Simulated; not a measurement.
## Ba2C (model cell, started as cuprite): a soft mode frozen in

Wanted: the energy along a soft mode of Ba2C (model cell, started as cuprite) and the structure at the end.

Main program and level: unnamed code; DFT PBEsol, scalar-relativistic, plane waves, PAW.

The structure was built from a prototype and need not be the compound's stable phase.

## 1. Set-up

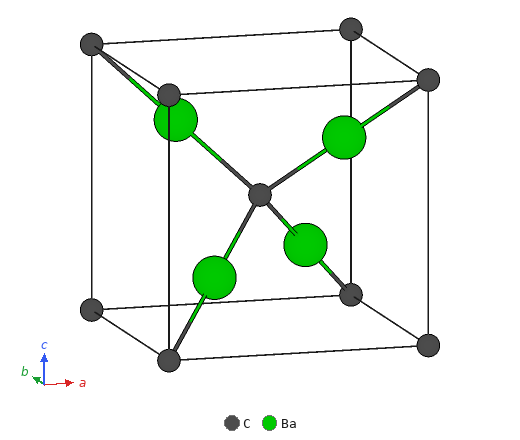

The starting structure, seen slightly off an axis (carbon dark grey, barium green). Bonds to atoms that aren't drawn are left out. Some periodic images of atoms are drawn too.

Coordinates:

```cif
data_structure
_symmetry_space_group_name_H-M 'Pn-3m:1'
_symmetry_Int_Tables_number 224
_cell_length_a 6.1821
_cell_length_b 6.1821
_cell_length_c 6.1821
_cell_angle_alpha 90.000
_cell_angle_beta 90.000
_cell_angle_gamma 90.000
_cell_volume 236.27
loop_
_atom_site_label
_atom_site_type_symbol
_atom_site_symmetry_multiplicity
_atom_site_Wyckoff_symbol
_atom_site_fract_x
_atom_site_fract_y
_atom_site_fract_z
_atom_site_occupancy
C1 C 2 a 0.00000 0.00000 0.00000 1
Ba1 Ba 4 b 0.25000 0.25000 0.25000 1
```

## 2. The dispersion

The cell comes from relaxations at this level that are not shown. Stability and thermal properties need the whole zone. Linear response on a 2×2×2 q mesh gives force constants as far as a supercell of that size would.

input.yaml reads:

```yaml
crystal:
  lattice:
    - [6.1820686643, 0.0, 0.0]
    - [0.0, 6.1820686643, 0.0]
    - [0.0, 0.0, 6.1820686643]
  atoms:
    - { symbol: C, position: [0.0, 0.0, 0.0] }
    - { symbol: C, position: [0.5, 0.5, 0.5] }
    - { symbol: Ba, position: [0.25, 0.25, 0.25] }
    - { symbol: Ba, position: [0.75, 0.75, 0.25] }
    - { symbol: Ba, position: [0.75, 0.25, 0.75] }
    - { symbol: Ba, position: [0.25, 0.75, 0.75] }
kpoints:
  mp_grid: { grid: [6, 6, 6] }
hamiltonian:
  xc: pbesol
scf:
  occupations: { method: methfessel_paxton, width: 0.2 }
output:
  eigenvalues: true
phonons:
  method: dfpt
  qmesh: [2, 2, 2]
  temperatures: { t_max: 1000, t_step: 50 }
  qpath:
    path:
      - [[0.0, 0.0, 0.0], [0.0, 0.5, 0.0], [0.5, 0.5, 0.0], [0.0, 0.0, 0.0], [0.5, 0.5, 0.5], [0.0, 0.5, 0.0]]
      - [[0.5, 0.5, 0.5], [0.5, 0.5, 0.0]]
    npoints: 10
```

The run is started by

```sh
> dft run input.yaml --threads 8 --pin off --max-ram 14336MiB --backend cpu --events-out ev --progress --plain --runs-dir out
```

Numbers of over 12 decimals in the logs are rounded to 6 here.

What it wrote:

```text
Warning: phonons: the dynamical matrix that this run interpolates holds no multipole term above the dipole-dipole one, and a site of this crystal is no centre of inversion, so its interpolated transverse optical and acoustic branches and sound speeds can stay off near Gamma, and the density of states and the thermodynamics with them. What a run solves at a wave vector of phonons.qpoints, Gamma apart, where the deck admits one, is free of this, and under fd what a larger phonons.supercell samples
Engine: dft, aarch64-unknown-linux-gnu
Pseudopotentials: kind: paw
Pseudopotential: C, paw, valence charge 4, recommended cutoff 420 eV (normal), C.paw
Pseudopotential: Ba, paw, valence charge 10, recommended cutoff 420 eV (normal), Ba.paw
Functional definition: PBEsol
  exchange = pbesol_x
  correlation = pbesol_c
Crystal: 6 atoms, lattice volume = 236.266 Å³
Basis set: ecut = 420 eV, 4625 PW (Γ), exchange–correlation on 96×96×96 points (8 copies of the dense FFT grid, shifted against one another)
Bands: 30, of which v1, the nominal top of the filled ones, is band 24 counted from 1 (23 counted from 0)
Symmetry: 48 space group operations
k-points: 20 of 216
Non-local potential: C, projectors of the file, l = 0: 2, l = 1: 2, l = 2: 1
Non-local potential: Ba, projectors of the file, l = 0: 3, l = 1: 2, l = 2: 2, l = 3: 2
PAW form: soft (Blöchl's): semilocal exchange-correlation on the pseudo side does not see the compensation charge
PAW frozen core: C, regenerated for the run's functional, and the local potential with it (the file was generated under x = pbe(κ = 0.804, μ = 0.219515), c = pbe(β = 0.066725))
PAW frozen core: Ba, regenerated for the run's functional, and the local potential with it (the file was generated under x = pbe(κ = 0.804, μ = 0.219515), c = pbe(β = 0.066725))
PAW one-centre angular grid: C, 110 points (default); XC on 64 Gauss nodes
PAW one-centre angular grid: Ba, 194 points (default); XC on 64 Gauss nodes
Initial density: superposition of atomic densities (neutral atoms: chi_scale 0, normalization atom), corrected by the library's trained network
Initial wavefunctions: pseudopotential atomic-orbital guess
Functional: x = pbesol(κ = 0.804, μ = 0.123457), c = pbesol(β = 0.046)
SCF iter   1: F=—  HF=-23937.978470 eV  |F-HF|=—  |Δ(HF+E_count)|=         —  Δρ=5.68e-3  dr2=1.39e-1  ethr=1.77e-3  ⟨swp⟩=10.9  Hψ=7486  notcnv=0
automatic band count: the SCF goes on with 36 bands, as 30 were too few: they end inside the smearing window of the response
preconditioner: auto → Kerker (q_TF=auto, 2.092 Å⁻¹)  [metal: Δε(μ)=0.007 eV  Ē_g=10.770 eV  σ=0.200 eV  W_gap=0.03  n_scr=32 (ndim 8)  ℏωp=15.3 eV  f_vac=0.000  D(μ)=13.34/eV (n_scr^D=122)]
SCF iter   2: F=—  HF=-23937.962100 eV  |F-HF|=—  |Δ(HF+E_count)|=   1.64e-2  S|Δr|=    0.00e0  Δρ=2.52e-3  dr2=2.45e-2  ethr=2.89e-4  ⟨swp⟩=1.0  Hψ=880  notcnv=0
SCF iter   3: F=—  HF=-23937.959261 eV  |F-HF|=—  |Δ(HF+E_count)|=   2.84e-3  S|Δr|=    0.00e0  Δρ=5.28e-4  dr2=1.62e-3  ethr=5.11e-5  ⟨swp⟩=2.0  Hψ=768  notcnv=0
SCF iter   4: F=—  HF=-23937.959175 eV  |F-HF|=—  |Δ(HF+E_count)|=   8.58e-5  S|Δr|=    0.00e0  Δρ=2.14e-4  dr2=1.90e-4  ethr=3.38e-6  ⟨swp⟩=2.0  Hψ=1118  notcnv=0
SCF iter   5: F=—  HF=-23937.959170 eV  |F-HF|=—  |Δ(HF+E_count)|=   5.22e-6  S|Δr|=    0.00e0  Δρ=8.07e-5  dr2=1.84e-5  ethr=3.95e-7  ⟨swp⟩=1.2  Hψ=658  notcnv=0
SCF iter   6: F=—  HF=-23937.959174 eV  |F-HF|=—  |Δ(HF+E_count)|=   4.80e-6  S|Δr|=    0.00e0  Δρ=1.31e-5  dr2=5.37e-7  ethr=3.84e-8  ⟨swp⟩=3.0  Hψ=1207  notcnv=0
SCF iter   7: F=—  HF=-23937.959125 eV  |F-HF|=—  |Δ(HF+E_count)|=   4.97e-5  S|Δr|=    0.00e0  Δρ=4.40e-6  dr2=4.42e-8  ethr=1.12e-9  ⟨swp⟩=2.7  Hψ=830  notcnv=0
SCF iter   8: F=—  HF=-23937.959125 eV  |F-HF|=—  |Δ(HF+E_count)|=   1.79e-8  S|Δr|=    0.00e0  Δρ=1.40e-6  dr2=1.09e-8  ethr=9.21e-11  ⟨swp⟩=3.0  Hψ=1224  notcnv=0
SCF iter   9: F=—  HF=-23937.959125 eV  |F-HF|=—  |Δ(HF+E_count)|=  6.55e-10  S|Δr|=    0.00e0  Δρ=1.93e-7  dr2=1.98e-10  ethr=2.27e-11  ⟨swp⟩=1.5  Hψ=667  notcnv=0
SCF iter  10: F=-23937.959125 eV  HF=-23937.959125 eV  |F-HF|=1.46e-11  |Δ(HF+E_count)|=  2.55e-11  S|Δr|=    0.00e0  Δρ=3.13e-8  dr2=2.75e-12  ethr=1.00e-12  ⟨swp⟩=11.2  Hψ=4324  notcnv=0
SCF 1 converged in 10 iterations: F = -23937.959125 eV  dr2 = 2.75e-12
  greatest PAW one-centre occupation: 0.957 electrons in one spin orbital (limit 2), on the Ba atom at site 5 (counted from 0), in its partial waves of l = 0
Initial density: read from a saved state, or passed on in memory by an earlier SCF of this step, an earlier step, the calling program or the single point that the run made first
iter 1 solved again at ethr=2.99e-7 eV; its pass at ethr=3.10e-3 eV (dr2=1.43e-4 eV) is discarded
SCF iter   1: F=—  HF=-23937.959172 eV  |F-HF|=—  |Δ(HF+E_count)|=         —  Δρ=6.54e-7  dr2=1.32e-9  ethr=2.99e-7  ⟨swp⟩=3.9  Hψ=5026  notcnv=0
eigensolver tolerance schedule: the retry pair's looser diagonalisation over-reported the residual by 108745.05 of it (diagonalisation noise at an unbounded share of the residual, at the tolerance the schedule requests for it); recorded, not acted on — ethr = c·dr2/N_el stays at c = 1.0e-1
preconditioner: auto → Kerker (q_TF=auto, 2.092 Å⁻¹)  [metal: Δε(μ)=0.006 eV  Ē_g=9.815 eV  σ=0.200 eV  W_gap=0.02  n_scr=32 (ndim 8)  ℏωp=15.3 eV  f_vac=0.000  D(μ)=12.95/eV (n_scr^D=122)]
SCF iter   2: F=—  HF=-23937.959125 eV  |F-HF|=—  |Δ(HF+E_count)|=   4.75e-5  S|Δr|=    0.00e0  Δρ=4.54e-7  dr2=8.78e-10  ethr=2.75e-12  ⟨swp⟩=4.1  Hψ=1800  notcnv=0
SCF iter   3: F=—  HF=-23937.959125 eV  |F-HF|=—  |Δ(HF+E_count)|=  6.55e-11  S|Δr|=    0.00e0  Δρ=2.63e-7  dr2=2.64e-10  ethr=1.83e-12  ⟨swp⟩=1.0  Hψ=600  notcnv=0
SCF iter   4: F=—  HF=-23937.959125 eV  |F-HF|=—  |Δ(HF+E_count)|=  3.27e-11  S|Δr|=    0.00e0  Δρ=1.11e-7  dr2=3.58e-11  ethr=1.00e-12  ⟨swp⟩=1.0  Hψ=600  notcnv=0
SCF iter   5: F=-23937.959125 eV  HF=-23937.959125 eV  |F-HF|=7.28e-12  |Δ(HF+E_count)|=    0.00e0  S|Δr|=    0.00e0  Δρ=3.70e-8  dr2=3.26e-12  ethr=1.00e-12  ⟨swp⟩=1.9  Hψ=1565  notcnv=0
SCF 2 converged in 5 iterations: F = -23937.959125 eV  dr2 = 3.26e-12
phonons: the bands overlap, so this run is a metal and interpolates without the dipole-dipole term. If the crystal is really an insulator or semiconductor, its LO-TO splitting is missing
NSCF: frozen V_eff on 20 k-points
NSCF: frozen V_eff on 68 k-points
DFPT response loops at q = (0, 0, 0) (fractional): preconditioner auto → Kerker (q_TF=auto, 2.092 Å⁻¹) (partly filled bands, converged f_vac=0.000); β = 1.00, the filter's whole step (`scf.mixing.beta` (0.50) is not read by the response loops under this deck's `scf.mixing.preconditioner`; to damp them name `kerker` or `kerker_dos`, under which they read `scf.mixing.beta`, and type it under 1.00, their step now; both keys bind the ground state too); Broyden in place of MSR1
NSCF: frozen V_eff on 224 k-points
DFPT response loops at q = (0, 0, -0.5) (fractional): mixed as the last ones told, above
NSCF: frozen V_eff on 224 k-points
DFPT response loops at q = (0, -0.5, -0.5) (fractional): mixed as the last ones told, above
NSCF: frozen V_eff on 136 k-points
DFPT response loops at q = (-0.5, -0.5, -0.5) (fractional): mixed as the last ones told, above
SCF converged after 10 iterations
Stability not checked: this state was not tested for a lower state beside it, because cold or Methfessel-Paxton smearing, or corrected tetrahedra, fill the levels in a way that the test cannot read (fill_not_monotonic; see scf.lower_state_search)
Free energy (F): -23937.959125 eV
Harris-Foulkes:  -23937.959125 eV  (|F-HF|=1.46e-11)
Internal energy: -23937.932134 eV  (E = F + TS)
E sigma→0 (E₀):  -23937.952377 eV
Entropy (-TS):   -0.026991 eV (-4.498 meV/atom)
Fermi energy:    6.397617 eV
--- Per-component energies (eV) ---
  E_band       = -270.628241
  E_kinetic    = 836.480005
  E_local      = -1688.633025  (includes V_loc(G=0)·N_el)
  E_nonlocal   = 290.317506
  E_hartree    = 551.210605
  E_xc         = -756.519803
  E_vxc        = -652.852137  (∫ρ·V_xc dr)
  E_paw        = -20750.507225  (= ΣΔE_a)
  E_vpaw       = -158.361850  (= ΣTr[D̂ρ^β])
  E_aug_tail   = -0.000000  (compensation charges beyond the density's cutoff)
  E_ewald      = -2420.928129
  E_core_change = 0.647934  (= ΣΔE_core)
  E_smearing   = -0.026991  (= −TS)
  E_closure    = -0.000000  (closes the sum)
  Σ components = -23937.959125   (vs F -23937.959125, Δ=0.00e0)
--- Band table (eV; the first three rows and the last of 20) ---
  k-point 0: bands = [... 20 lower, 4.5462, 4.6611, 6.5955, 6.5955, 7.0953, 7.0953, 7.0953, 7.1427, ... 8 higher]
  k-point 1: bands = [... 20 lower, 4.6886, 4.8070, 6.5522, 6.6869, 6.6869, 6.7186, 7.1075, 7.1606, ... 8 higher]
  k-point 2: bands = [... 20 lower, 5.0424, 5.1729, 6.1830, 6.1830, 6.3936, 6.8606, 7.0724, 7.4045, ... 8 higher]
  k-point 19: bands = [... 20 lower, 4.8288, 6.2777, 6.2777, 6.2777, 6.6730, 6.6730, 6.6730, 8.5298, ... 8 higher]
--- Phonons (Γ-DFPT): 2 representative perturbations + reference (Σ response iterations 7) ---
  ASR residual: 3.020e-5 → 0.000e0 eV/Å²; symmetrization residual: 3.317e-7 eV/Å²
  ASR residual per site (eV/Å²): 3.02e-5 3.02e-5 4.21e-6 4.21e-6 4.21e-6 4.21e-6
  Γ frequencies (cm⁻¹): -114.31 -114.31 -114.31 0.00 0.00 0.00 33.31 33.31 33.31 52.65 52.65 111.27 146.25 146.25 146.25 202.79 202.79 202.79
--- Phonons (arbitrary-q DFPT): 4 irreducible q on the 2×2×2 mesh ---
  q = [0.0000, 0.0000, 0.0000] (star 1, of the zone-centre solve; hermiticity 3.71e-7, symmetrization 5.33e-13): -114.31 -114.31 -114.31 -0.00 0.00 0.00 33.31 33.31 33.31 52.65 52.65 111.27 146.25 146.25 146.25 202.79 202.79 202.79
  q = [0.0000, 0.0000, -0.5000] (star 3, 4 solved perturbations in 284 linear systems a pass and spin channel, the states on 112 of 216 k-point pairs; hermiticity 7.98e-7, symmetrization 1.50e-13): -131.72 -131.72 -117.75 -117.75 -18.38 -18.38 31.90 31.90 31.91 31.91 42.09 42.09 63.72 63.72 115.58 115.58 233.29 233.29
  q = [0.0000, -0.5000, -0.5000] (star 3, 4 solved perturbations in 284 linear systems a pass and spin channel, the states on 112 of 216 k-point pairs; hermiticity 2.02e-7, symmetrization 1.01e-13): -75.58 -75.58 -58.03 -58.03 -47.05 -47.05 21.84 21.84 50.97 50.97 52.86 52.86 76.07 76.07 141.86 141.86 209.09 209.09
  q = [-0.5000, -0.5000, -0.5000] (star 1, 2 solved perturbations in 108 linear systems a pass and spin channel, the states on 68 of 216 k-point pairs; hermiticity 1.84e-7, symmetrization 4.46e-13): -78.39 -78.39 -78.39 -70.52 -70.52 -26.50 -26.50 -26.50 64.89 64.89 64.89 85.15 85.15 85.15 113.96 206.13 206.13 206.13
  sum rule: each row above includes the acoustic sum rule's correction from the zone centre's row sums; it moved no ω² by more than (0.83 cm⁻¹)²
  mesh force constants: q→R imaginary residual 3.45e-17; ASR residual 3.020e-5 → 0.000e0 eV/Å²; symmetrization residual 2.665e-15 eV/Å²
  interpolated dispersion: 62 rows × 18 modes
  density of states and harmonic sums: on the 10×10×10 q-mesh, interpolated from the force constants of a 2×2×2 supercell (no non-analytic term)
  largest difference from the sums on the solved wave vectors: F 1.74e-2 eV, S 2.20e-5 and C_V 3.07e-6 eV/K
  zero-point energy: 0.068994 eV/cell   skipped modes (ω ≤ 0): 347, of them read as no rigid motion or as one in doubt: 344 (6.283e0 modes/cell left out, lowest -131.72 cm⁻¹)   left out of the sums: 3.49e-1 of the cell's modes: C_V's classical limit lies that fraction below 3 k_B per atom; for a crystal, a wire or a layer, F and S can be off by more, and a phonons.interpolated_qmesh denser along its periods is the remedy for the sampling
```

Run time: 2 min. Hardware: 8 threads of Arm Neoverse V2, shared host; peak memory 2.8 GiB.

This step gave:

```
volume per atom                                         : 39.38 Å³
gap on the k-mesh                                       : 0 eV
sum-rule residual before enforcement                    : 3.02e-5 eV/Å²
lowest frequency on the path                            : -131.7 cm⁻¹
point group                                             : m-3m
highest frequency on the path or at a solved wavevector : 233.3 cm⁻¹
highest optical mode at the zone centre (no LO-TO term) : 202.8 cm⁻¹
lowest optical zone-centre mode                         : -114.3 cm⁻¹
lowest mode on the q mesh (acoustic modes at Γ apart)   : -131.7 cm⁻¹
```

Frequencies (cm⁻¹) solved at each irreducible wavevector; negative means imaginary. Frequencies by wavevector, by row:

```
q in reciprocal lattice units  star  mode 1  mode 2  mode 3  mode 4  mode 16  mode 17  mode 18
                        0 0 0     1  -114.3  -114.3  -114.3       0    202.8    202.8    202.8
                     0 0 -0.5     3  -131.7  -131.7  -117.8  -117.8    115.6    233.3    233.3
                  0 -0.5 -0.5     3   -75.6   -75.6     -58     -58    141.9    209.1    209.1
               -0.5 -0.5 -0.5     1   -78.4   -78.4   -78.4   -70.5    206.1    206.1    206.1
```

Interpolated from a 2×2×2 q mesh. Phonon branches along the path, in cm⁻¹:

```
    point  branch 1  branch 2  branch 3  branch 4  branch 15  branch 16  branch 17  branch 18
        Γ      -114      -114      -114         0        146        203        203        203
        X      -132      -132      -118      -118        116        116        233        233
        M       -76       -76       -58       -58        142        142        209        209
        Γ      -114      -114      -114         0        146        203        203        203
        R       -78       -78       -78       -70        114        206        206        206
        X      -132      -132      -118      -118        116        116        233        233
jump to R       -78       -78       -78       -70        114        206        206        206
        M       -76       -76       -58       -58        142        142        209        209
```

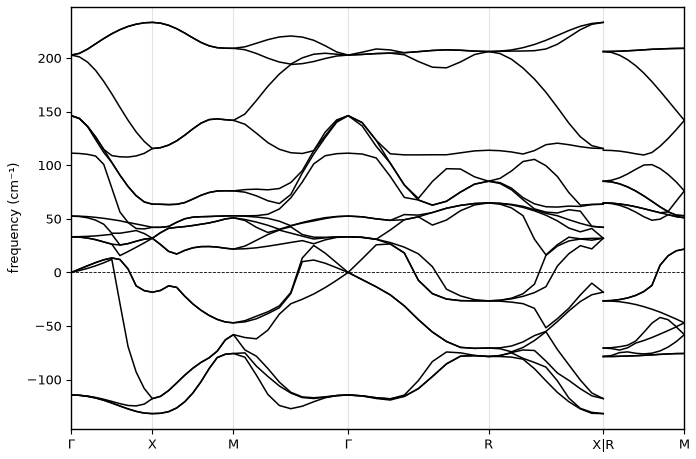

Phonon branches along the path.

Symmetry leaves 4 wavevectors to solve. The lowest mode among them, the acoustic zeros apart, lies at q = (0, 0, -0.5) and is imaginary, 131.7i cm⁻¹, so the energy falls along it.

## 3. The mode frozen in, largest atomic shift 0 Å

The mode followed lies at q = (0, 0, -0.5) with frequency 117.7i cm⁻¹ and is 2-fold degenerate, one of the unstable modes though not the softest. At small amplitude the distorted cell has space group no. 35 by a symmetry search on the positions. The undistorted cell that holds it gives the zero of energy on the same k mesh.

System of this step: Ba2C (model cell, started as cuprite). Symmetry: Pn-3m, No. 224, cubic system. The conventional cell has a = 6.182 Å, b = 6.182 Å, c = 6.182 Å, α = 90.00°, β = 90.00°, γ = 90.00°. C has 4 Ba at 2.68 Å nearest. Nearest to Ba lie 2 C at 2.68 Å. Farther neighbours are not listed.

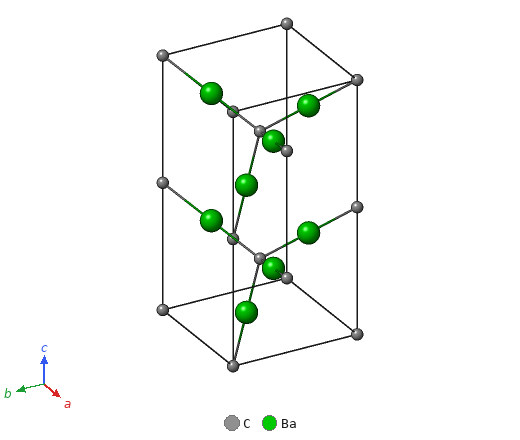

The cell of this step (carbon grey, barium green). Bonds to atoms that aren't drawn are left out. Some periodic images of atoms are drawn too.

input.yaml reads:

```yaml
crystal:
  lattice:
    - [6.1820686643, 0.0, 0.0]
    - [0.0, 6.1820686643, 0.0]
    - [0.0, 0.0, 12.3641373286]
  atoms:
    - { symbol: C, position: [0.0, 0.0, 0.0] }
    - { symbol: C, position: [0.0, 0.0, 0.5] }
    - { symbol: C, position: [0.5, 0.5, 0.25] }
    - { symbol: C, position: [0.5, 0.5, 0.75] }
    - { symbol: Ba, position: [0.25, 0.25, 0.125] }
    - { symbol: Ba, position: [0.25, 0.25, 0.625] }
    - { symbol: Ba, position: [0.75, 0.75, 0.125] }
    - { symbol: Ba, position: [0.75, 0.75, 0.625] }
    - { symbol: Ba, position: [0.75, 0.25, 0.375] }
    - { symbol: Ba, position: [0.75, 0.25, 0.875] }
    - { symbol: Ba, position: [0.25, 0.75, 0.375] }
    - { symbol: Ba, position: [0.25, 0.75, 0.875] }
kpoints:
  mp_grid: { grid: [6, 6, 4] }
hamiltonian:
  xc: pbesol
scf:
  occupations: { method: methfessel_paxton, width: 0.2 }
output:
  forces: true
  stress: true
  eigenvalues: true
```

What it wrote:

```text
[...]
Crystal: 12 atoms, lattice volume = 472.532 Å³
Basis set: ecut = 420 eV, 9261 PW (Γ), exchange–correlation on 90×90×180 points (8 copies of the dense FFT grid, shifted against one another)
Bands: 60, of which v1, the nominal top of the filled ones, is band 48 counted from 1 (47 counted from 0)
Symmetry: 32 space group operations
[...]
k-points: 30 of 144
[...]
k-point 0: bands = [... 44 lower, 5.7625, 5.7625, 6.4196, 6.4196, 6.5955, 6.5957, 7.0943, 7.0943, ... 8 higher]
  k-point 1: bands = [... 44 lower, 6.0499, 6.0499, 6.3560, 6.5734, 6.6651, 6.7500, 6.8000, 6.8000, ... 8 higher]
  k-point 2: bands = [... 44 lower, 6.4427, 6.4427, 6.4427, 6.4427, 6.4837, 6.4837, 6.8688, 6.8688, ... 8 higher]
  k-point 29: bands = [... 44 lower, 6.3897, 6.3897, 6.4253, 6.4253, 6.4253, 6.4253, 6.5436, 6.5436, ... 8 higher]
[key lines of the parts left out:]
SCF converged after 7 iterations
Free energy (F): -47875.918520 eV
Fermi energy:    6.396407 eV
P = ⅓ Tr σ = 0.0053 GPa (0.053 kbar)
```

The job ended after 6 s (8 threads; peak memory 2 GiB).

This step gave:

| Item | Value |
| --- | --- |
| pressure | 0.005304 GPa |
| energy from the undistorted cell | 0 meV/atom |

The run ends at a pressure of 0.01 GPa.

[end of part 1 of 3]

[Logs are printed without paths, hosts, clocks, repeated set-up lines and the standing remarks that a program may print on its own settings, such as how far it seeks lower states.]

[Hosts, paths, dates, database ids (printed as entryN), source tags and the programs' standing remarks are cut or masked in the printed files.]
